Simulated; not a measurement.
**Si4C: single-point calculation**

Si4C (P1, 10 atoms in the cell), computed with DFT PBE, scalar-relativistic, plane waves, PAW, spin-polarised.

The structure was made by a generator, so it may or may not be a known phase. Figures and captions count atoms from 1; the log counts them from 0 in places.

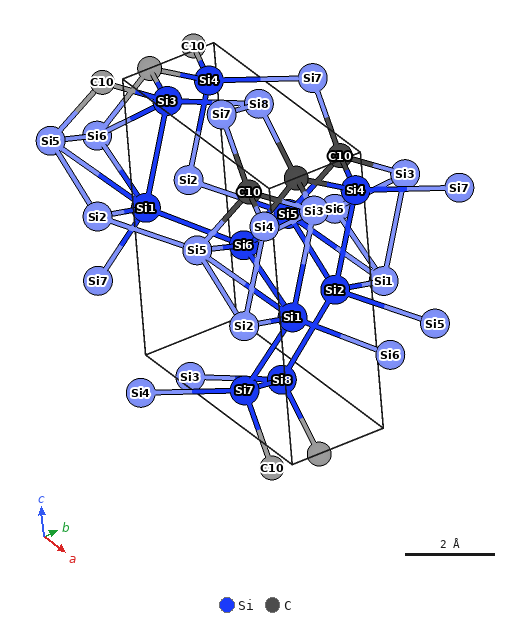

*The structure as given in the input (ball-and-stick view of the cell of the calculation, seen slightly off an axis; neighbours outside the cell are drawn fainter; atoms are numbered from 1 in the order of the input).*

## Input
```yaml
crystal:
  lattice:
    - [4.8159977194, 0.0, 0.0]
    - [-1.9487492468, 5.846230241, 0.0]
    - [-2.3518415009, -2.4215140948, 5.7794291615]
  atoms:
    - { symbol: Si, position: [0.9736930478, 0.1721003207, 0.5002219416] }
    - { symbol: Si, position: [0.9008140211, 0.7566620353, 0.4945049674] }
    - { symbol: Si, position: [0.0791419989, 0.3405019802, 0.9071509101] }
    - { symbol: Si, position: [0.0504567599, 0.8417083037, 0.9037575506] }
    - { symbol: Si, position: [0.4985233651, 0.9130831114, 0.5886620429] }
    - { symbol: Si, position: [0.5531984962, 0.3311640752, 0.5737681468] }
    - { symbol: Si, position: [0.6328289363, 0.0961515452, 0.110250543] }
    - { symbol: Si, position: [0.6471799804, 0.4802364418, 0.1039635892] }
    - { symbol: C, position: [0.8399275691, 0.5299292035, 0.9047200108], spin: 1.0 }
    - { symbol: C, position: [0.8242358251, 0.038462983, 0.9130002977], spin: 1.0 }
basis:
  ecutwfc: 420
kpoints:
  mp_grid: { grid: [4, 4, 4] }
hamiltonian:
  xc: pbe
scf:
  occupations: { method: gaussian, width: 0.1 }
  lower_state_search: "off"
output:
  forces: true
  stress: true
  eigenvalues: true
  populations: true
magnetization:
  spin_polarized: true
```

Machine: 1 thread of AMD EPYC (Zen 3), 189 GiB of memory available, shared host.

Command:
```bash
dft run input.yaml --threads 1 --pin off --max-ram 2560MiB --backend cpu --events-out ev --progress --plain --runs-dir out
```

## The program's output
```
Engine: dft, x86_64-unknown-linux-gnu
Pseudopotentials: kind: paw
Pseudopotential: Si, paw, valence charge 4, recommended cutoff 420 eV (normal), Si.paw
Pseudopotential: C, paw, valence charge 4, recommended cutoff 420 eV (normal), C.paw
Functional definition: PBE
  parameter kappa = 0.804
  parameter beta = 0.06672455060314922
  exchange = pbe_x(kappa = kappa, mu = beta*pi^2/3)
  correlation = pbe_c(beta = beta)
Crystal: 10 atoms, lattice volume = 162.722 Å³
Basis set: ecut = 420 eV, 3175 PW (Γ), exchange–correlation on 72×90×90 points (8 copies of the dense FFT grid, shifted against one another)
Bands: 31, of which v1, the nominal top of the filled ones, is band 20 counted from 1 (19 counted from 0)
Symmetry: 1 space group operations
Space group: P1 (ITA 1), of the structure as read, at distance tolerance 5.5e-5 Å
Magnetic group: BNS 1.1 (UNI 1), of the structure as read, at distance tolerance 5.5e-5 Å
k-points: 36 of 64 (time reversal used)
Non-local potential: Si, projectors of the file, l = 0: 2, l = 1: 2, l = 2: 2
Non-local potential: C, projectors of the file, l = 0: 2, l = 1: 2, l = 2: 1
PAW form: soft (Blöchl's): semilocal exchange-correlation on the pseudo side does not see the compensation charge
PAW one-centre angular grid: Si, 110 points (default); XC on 64 Gauss nodes
PAW one-centre angular grid: C, 110 points (default); XC on 64 Gauss nodes
Initial density: superposition of atomic densities (chi_scale 0.1, normalization cell, long waves kept (reshape's long-wave potential 0.10 eV rms))
Starting moments: Σ|m| = 2 μB on 2 of 10 sites
Initial wavefunctions: pseudopotential atomic-orbital guess
Functional: x = pbe(κ = 0.804, μ = 0.2195149727645171), c = pbe(β = 0.06672455060314922)
SCF iter   1: F=—  HF=-5587.987141 eV  |F-HF|=—  |Δ(HF+E_count)|=         —  Δρ=4.98e-2 (↑2.75e-2 ↓4.98e-2)  dr2=1.17e1  dr2_m=4.37e-1  M=0.106 μB ∫|m|=0.497 μB  β_m=0.30  ethr=3.10e-3  ⟨swp⟩=7.1  Hψ=12546  notcnv=0
preconditioner: auto → Kerker (q_TF=auto, 2.159 Å⁻¹)  [metal: Δε(μ)=0.009 eV  Ē_g=9.406 eV  σ=0.100 eV  W_gap=0.05  n_scr=26 (ndim 8)  ℏωp=18.4 eV  f_vac=0.000  D(μ)=2.28/eV (n_scr^D=12)]
spin=Collinear: Kerker preconditioning applied to the charge; magnetization (m = ρ↑ − ρ↓) channel mixes plain (no charge-response kernel on spin).
SCF iter   2: F=—  HF=-5586.386239 eV  |F-HF|=—  |Δ(HF+E_count)|=    1.60e0  Δρ=3.17e-2 (↑1.83e-2 ↓3.17e-2)  dr2=4.57e0  dr2_m=2.34e-1  M=0.083 μB ∫|m|=0.388 μB  β_m=0.30  ethr=3.10e-3  ⟨swp⟩=2.4  Hψ=4780  notcnv=0  defer=326
SCF iter   3: F=—  HF=-5585.485486 eV  |F-HF|=—  |Δ(HF+E_count)|=   9.01e-1  Δρ=1.47e-2 (↑1.47e-2 ↓1.16e-2)  dr2=6.20e-1  dr2_m=1.35e-1  M=0.069 μB ∫|m|=0.308 μB  β_m=0.30  ethr=3.10e-3  ⟨swp⟩=2.9  Hψ=4098  notcnv=0  defer=326
SCF iter   4: F=—  HF=-5585.414027 eV  |F-HF|=—  |Δ(HF+E_count)|=   7.15e-2  Δρ=7.38e-3 (↑7.29e-3 ↓7.38e-3)  dr2=5.43e-2  dr2_m=7.51e-2  M=0.050 μB ∫|m|=0.246 μB  β_m=0.30  ethr=1.55e-3  ⟨swp⟩=2.7  Hψ=3716  notcnv=0  defer=314
SCF iter   5: F=—  HF=-5585.444520 eV  |F-HF|=—  |Δ(HF+E_count)|=   3.05e-2  Δρ=5.81e-3 (↑5.53e-3 ↓5.81e-3)  dr2=2.24e-2  dr2_m=4.34e-2  M=0.037 μB ∫|m|=0.196 μB  β_m=0.30  ethr=1.36e-4  ⟨swp⟩=2.2  Hψ=3239  notcnv=0  defer=316
SCF iter   6: F=—  HF=-5585.470722 eV  |F-HF|=—  |Δ(HF+E_count)|=   2.62e-2  Δρ=4.19e-3 (↑4.12e-3 ↓4.19e-3)  dr2=1.76e-3  dr2_m=2.54e-2  M=0.027 μB ∫|m|=0.157 μB  β_m=0.30  ethr=5.61e-5  ⟨swp⟩=2.0  Hψ=3175  notcnv=0  defer=316
SCF iter   7: F=—  HF=-5585.479920 eV  |F-HF|=—  |Δ(HF+E_count)|=   9.20e-3  Δρ=3.19e-3 (↑3.16e-3 ↓3.19e-3)  dr2=4.80e-4  dr2_m=1.50e-2  M=0.021 μB ∫|m|=0.126 μB  β_m=0.30  ethr=4.40e-6  ⟨swp⟩=2.0  Hψ=3341  notcnv=0  defer=316
Mixer restart at iter 7: flushing history
spin-set hold released at iteration 7 (site moments contracting): the magnetisation degrees of freedom join the quasi-Newton model from the next iteration; the mixer history was flushed
SCF iter   8: F=—  HF=-5585.485767 eV  |F-HF|=—  |Δ(HF+E_count)|=   5.85e-3  Δρ=2.46e-3 (↑2.44e-3 ↓2.46e-3)  dr2=2.96e-4  dr2_m=8.90e-3  M=0.015 μB ∫|m|=0.101 μB  β_m=0.65  ethr=1.20e-6  ⟨swp⟩=2.0  Hψ=3360  notcnv=0  defer=316
SCF iter   9: F=—  HF=-5585.494611 eV  |F-HF|=—  |Δ(HF+E_count)|=   8.84e-3  Δρ=1.73e-4 (↑1.73e-4 ↓1.62e-4)  dr2=1.45e-5  dr2_m=4.00e-5  M=-0.000 μB ∫|m|=0.012 μB  β_m=0.82  ethr=7.39e-7  ⟨swp⟩=3.1  Hψ=4724  notcnv=0  defer=316
SCF iter  10: F=—  HF=-5585.494653 eV  |F-HF|=—  |Δ(HF+E_count)|=   4.18e-5  Δρ=5.03e-5 (↑4.46e-5 ↓5.03e-5)  dr2=4.18e-6  dr2_m=2.95e-6  M=0.000 μB ∫|m|=0.004 μB  β_m=0.91  ethr=3.63e-8  ⟨swp⟩=2.1  Hψ=3827  notcnv=0  defer=316
SCF iter  11: F=—  HF=-5585.494663 eV  |F-HF|=—  |Δ(HF+E_count)|=   9.95e-6  Δρ=8.87e-6 (↑7.48e-6 ↓8.87e-6)  dr2=8.32e-7  dr2_m=1.50e-8  M=0.000 μB ∫|m|=0.000 μB  β_m=0.96  ethr=1.05e-8  ⟨swp⟩=2.0  Hψ=3366  notcnv=0  defer=316
SCF iter  12: F=—  HF=-5585.494663 eV  |F-HF|=—  |Δ(HF+E_count)|=   3.64e-7  Δρ=5.42e-6 (↑5.42e-6 ↓3.54e-6)  dr2=2.45e-7  dr2_m=4.52e-9  M=0.000 μB ∫|m|=0.000 μB  β_m=0.98  ethr=2.08e-9  ⟨swp⟩=2.1  Hψ=3286  notcnv=0  defer=316
iter 13 did not close the SCF: its close was put off for a magnetic moment that had not settled (scf_convergence_deferred on its scf_iter line)
SCF iter  13: F=-5585.494663 eV  HF=-5585.494663 eV  |F-HF|=2.72e-9  |Δ(HF+E_count)|=   7.38e-8  Δρ=1.00e-6 (↑8.47e-7 ↓1.00e-6)  dr2=4.02e-9  dr2_m=8.08e-10  M=-0.000 μB ∫|m|=0.000 μB  β_m=0.99  ethr=2.50e-10  ⟨swp⟩=12.8  Hψ=12324  notcnv=0
iter 14 did not close the SCF: its close was put off for a magnetic moment that had not settled (scf_convergence_deferred on its scf_iter line)
SCF iter  14: F=-5585.494663 eV  HF=-5585.494663 eV  |F-HF|=1.11e-10  |Δ(HF+E_count)|=   4.65e-9  Δρ=2.71e-7 (↑2.71e-7 ↓2.31e-7)  dr2=3.46e-10  dr2_m=5.25e-11  M=-0.000 μB ∫|m|=0.000 μB  β_m=0.99  ethr=1.01e-11  ⟨swp⟩=1.0  Hψ=5899  notcnv=0
SCF iter  15: F=-5585.494663 eV  HF=-5585.494663 eV  |F-HF|=3.37e-11  |Δ(HF+E_count)|=  3.13e-10  Δρ=1.10e-7 (↑9.51e-8 ↓1.10e-7)  dr2=8.61e-11  dr2_m=2.20e-12  M=-0.000 μB ∫|m|=0.000 μB  ethr=1.00e-12  ⟨swp⟩=1.0  Hψ=5885  notcnv=0
WARN: the starting moments were not kept: the SCF closed with an absolute magnetisation of 4.5e-6 μB, where they sum to 2 μB in size (2 sites). That is at most 0.1 of that sum. Measured as dr2_m measures the in/out step, that magnetisation stands 1.0e-12 eV from none, at or under the dr2_threshold of 1.0e-7 eV: it is no larger than a step whose dr2_m would equal this threshold. The system may hold no moment; this SCF shows only that its start led to no more than that. To try another start: raise the starting moments (crystal.atoms[].spin, magnetization.per_species, magnetization.initial_magnetization, or on a non-collinear deck that types none of these the spinor_matrix: blocks that start its atoms; where the total moment is fixed, keep their sum and leave initial_magnetization as it is; typed ones take the place of any that the run laid by itself, positive ones on a crystal's lanthanoids without a Hubbard term where scf.initial_density.shell_occupations: [] is typed) or, if the notice of its spin-set hold's release reads "site moments contracting" or "site moments show no strong build", lengthen the hold (scf.mixing.spin_hold: { on: { confirm: 4 } }). Each may lead to a state that holds a moment. A second SCF, from the converged charge density, with the starting moments and any scf.initial_density.shell_occupations laid on it anew, would have followed, and was not run: the deck does not ask for one (magnetization.retry_lost_moments is false, the default). To let it run, set magnetization.retry_lost_moments: true and run the deck again, where that key's refused combinations let it; where memory then withholds it, that run's warning says so.
SCF 1 converged in 15 iterations: F = -5585.494663 eV  dr2 = 8.61e-11
  greatest PAW one-centre occupation: 0.665 electrons in one spin orbital (limit 2), on the Si atom at site 4 (counted from 0), in its partial waves of l = 0
```

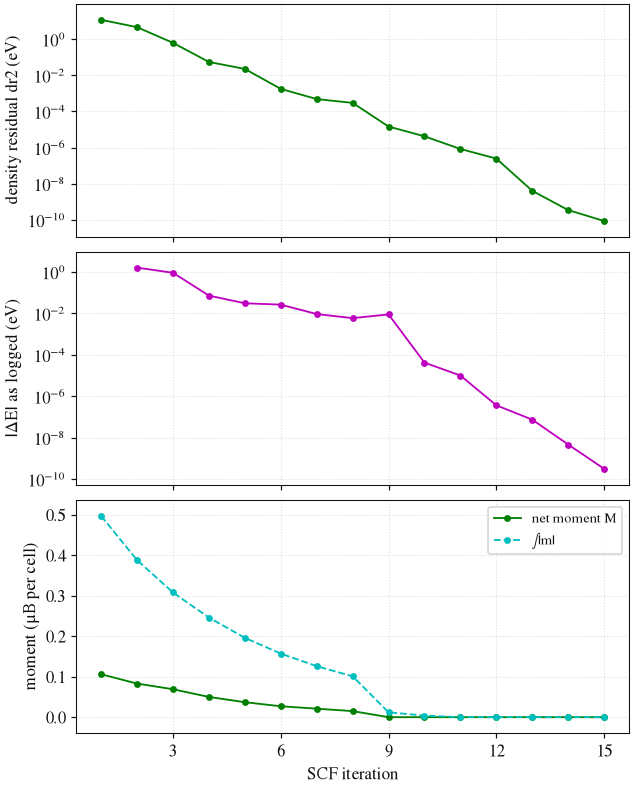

*Convergence of the self-consistent field: density residual dr2, size of the energy change and magnetic moment against the SCF iteration.*

The residual falls at every step. The net moment goes from 0.1 to 0.0 μB per cell, and ∫|m| falls to zero.

```
SCF converged after 15 iterations
Magnetization: -0.0000 μB (20.0000 up, 20.0000 down)
Absolute magnetization: 0.0000 μB (∫|ρ↑−ρ↓|, with the PAW one-centre terms)
Spin contamination: 0.0000 ħ² per cell (⟨S²⟩ above its minimum at these occupations)
Per-site moments (μB) at R_I (Å): [(-1.9499317978042388e-7, 0.9815649390601537), (-2.8393004487685087e-7, 0.97610392886127), (2.642840082252758e-8, 0.7757169544839375), (-5.6638913660658306e-8, 0.7714779719547914), (-1.1163517106550549e-8, 0.8074622449685364), (-3.0530999856500837e-7, 0.8077871172209462), (-7.538614611661924e-8, 0.7787086601182179), (-4.9968671357972945e-8, 0.7841354279556115), (2.1412164375851673e-7, 0.7714779719547914), (-1.7830202338471768e-8, 0.7727028382126132)]
Free energy (F): -5585.494663 eV
Harris-Foulkes:  -5585.494663 eV  (|F-HF|=3.37e-11)
Internal energy: -5585.480893 eV  (E = F + TS)
E sigma→0 (E₀):  -5585.487778 eV
Entropy (-TS):   -0.013770 eV (-1.377 meV/atom)
Fermi energy:    7.600744 eV
--- Per-component energies (eV) ---
  E_band       = 61.741426
  E_kinetic    = 506.429293
  E_local      = -568.700649  (includes V_loc(G=0)·N_el)
  E_nonlocal   = 258.562768
  E_hartree    = 196.557588
  E_xc         = -540.175228
  E_vxc        = -496.477812  (∫ρ·V_xc dr)
  E_paw        = -4298.743720  (= ΣΔE_a)
  E_vpaw       = -31.187360  (= ΣTr[D̂ρ^β])
  E_aug_tail   = 0.000066  (compensation charges beyond the density's cutoff)
  E_ewald      = -1139.411011
  E_smearing   = -0.013770  (= −TS)
  E_closure    = -0.000000  (closes the sum)
  Σ components = -5585.494663   (vs F -5585.494663, Δ=0.00e0)
--- Forces (eV/Å), atoms counted from 1 ---
  atom   1  Si    -0.00978216     0.00143029    -0.00784293
  atom   2  Si    -0.00147565    -0.00483842    -0.00931090
  atom   3  Si    -0.00078108    -0.00078093     0.00467378
  atom   4  Si    -0.00680508    -0.00454968     0.00298717
  atom   5  Si     0.00634923     0.00342320     0.00119103
  atom   6  Si     0.01002209    -0.00273891     0.00343888
  atom   7  Si     0.00274330     0.00459743     0.00236875
  atom   8  Si    -0.00459341    -0.00077835    -0.00217167
  atom   9  C      0.00160761     0.00317805    -0.00058817
  atom  10  C      0.00271452     0.00105694     0.00525398
  max |Σ_I F_I| component: 6.30e-7 eV/Å
--- Stress (GPa, compression-positive) ---
        0.067956      -0.066849       0.061948
       -0.066850      -0.052003      -0.064492
        0.061949      -0.064492       0.117147
  P = ⅓ Tr σ = 0.0444 GPa (0.444 kbar)
--- Band table (eV; the first three rows and the last of 72) ---
  k-point 0 ↑: bands = ["-7.3401", "-4.9605", "-3.0408", "-2.0423", "-1.8779", "-0.8276", "0.1570", "1.1984", "1.2554", "1.8939", "2.6207", "3.0192", "3.1631", "4.0787", "4.5565", "4.5991", "5.3990", "5.5471", "5.8336", "6.5980", "8.1373", "9.3663", "9.7770", "10.3030", "10.5761", "10.7890", "11.0992", "11.2898", "11.5878", "12.1170", "12.4913"]
  k-point 1 ↑: bands = ["-7.2711", "-4.9846", "-3.7004", "-2.1438", "-1.0811", "-0.4736", "0.1348", "0.9903", "1.5430", "1.7146", "2.6659", "3.1625", "3.5121", "3.9853", "4.4791", "4.7076", "4.8583", "5.0449", "5.7241", "6.4043", "8.3444", "9.1124", "9.4302", "10.0726", "10.5657", "10.7196", "11.2410", "11.4382", "11.6377", "11.7474", "12.2865"]
  k-point 2 ↑: bands = ["-7.1946", "-5.0076", "-4.1124", "-2.2269", "-0.5124", "-0.1737", "0.4361", "0.5170", "1.5979", "2.0437", "2.7035", "3.2422", "3.5856", "3.8265", "3.9821", "4.5165", "4.6131", "4.9788", "6.1723", "6.5007", "7.6163", "8.7449", "9.2087", "9.6811", "9.7176", "11.0097", "11.3023", "11.6442", "11.9005", "12.2308", "12.2560"]
  k-point 35 ↓: bands = ["-6.3924", "-5.8590", "-3.2994", "-2.6667", "-1.5796", "-1.1872", "0.5005", "0.8012", "1.0076", "1.7309", "2.7608", "3.0477", "3.2719", "3.6951", "4.8981", "4.9934", "5.4044", "5.9997", "6.7228", "7.8637", "8.2711", "9.3041", "9.5511", "9.8568", "10.0145", "10.6085", "11.2105", "11.5808", "11.9706", "12.2480", "12.6195"]
--- Löwdin populations: 10 sites ---
  site symbol       q [e]    m [muB]
     0     Si      3.9894    -0.0000
     1     Si      4.0160    -0.0000
     2     Si      3.3707     0.0000
     3     Si      3.3649    -0.0000
     4     Si      3.7512     0.0000
     5     Si      3.7873    -0.0000
     6     Si      3.7307    -0.0000
     7     Si      3.7179    -0.0000
     8      C      4.8796     0.0000
     9      C      4.8741    -0.0000
  spilling = 0.012956 (of n_electrons = 40.000000)
```

## File populations.tsv
```
# site	symbol	l	j	q_up	q_dn
# orbitals = lowdin
# n_electrons = 40.000000
# spilling = 0.012956
0	Si	0_3S	-	0.632341	0.632341
0	Si	1_3P	-	1.362368	1.362368
1	Si	0_3S	-	0.627747	0.627747
1	Si	1_3P	-	1.380252	1.380252
2	Si	0_3S	-	0.543775	0.543775
2	Si	1_3P	-	1.141587	1.141587
3	Si	0_3S	-	0.540024	0.540024
3	Si	1_3P	-	1.142432	1.142432
4	Si	0_3S	-	0.678433	0.678433
4	Si	1_3P	-	1.197145	1.197145
5	Si	0_3S	-	0.680724	0.680724
5	Si	1_3P	-	1.212918	1.212919
6	Si	0_3S	-	0.584258	0.584259
6	Si	1_3P	-	1.281071	1.281071
7	Si	0_3S	-	0.575593	0.575593
7	Si	1_3P	-	1.283356	1.283356
8	C	0_2S	-	0.593167	0.593167
8	C	1_2P	-	1.846640	1.846640
9	C	0_2S	-	0.596652	0.596652
9	C	1_2P	-	1.840397	1.840397
```

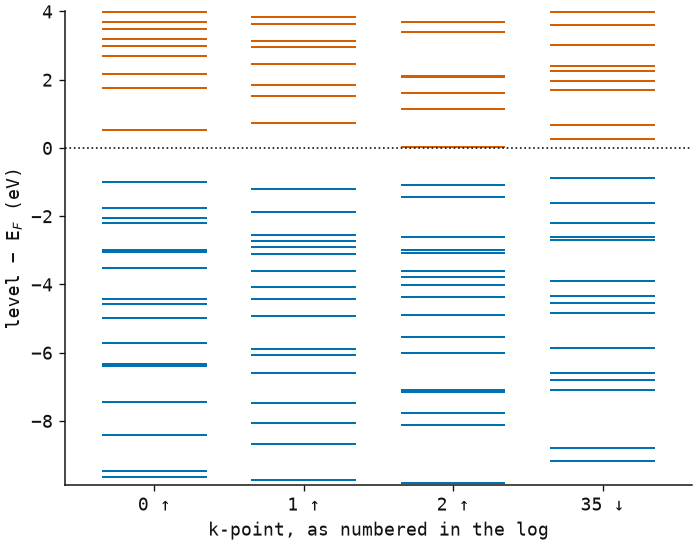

*Kohn–Sham levels near the Fermi level (dotted) at the few k-points that the log prints; levels within 0.02 eV of each other stand side by side.*

The system is metallic on the full mesh.

## Summary

- outcome: converged
- space group (tolerance 0.01 Å): P1 (1)
- electrons treated: 40
- free energy: −5585.4947 eV
- Fermi energy: 7.601 eV
- gap on the k-point mesh: none (metallic)
- net moment of the cell: 0.00 μB
- integrated absolute moment: 0.00 μB
- pressure: 0.04 GPa
- largest force (length of the vector): 0.013 eV/Å
- wall time: 94 s
- peak memory: 0.57 GiB

Warnings of the run: some starting moments were not kept.
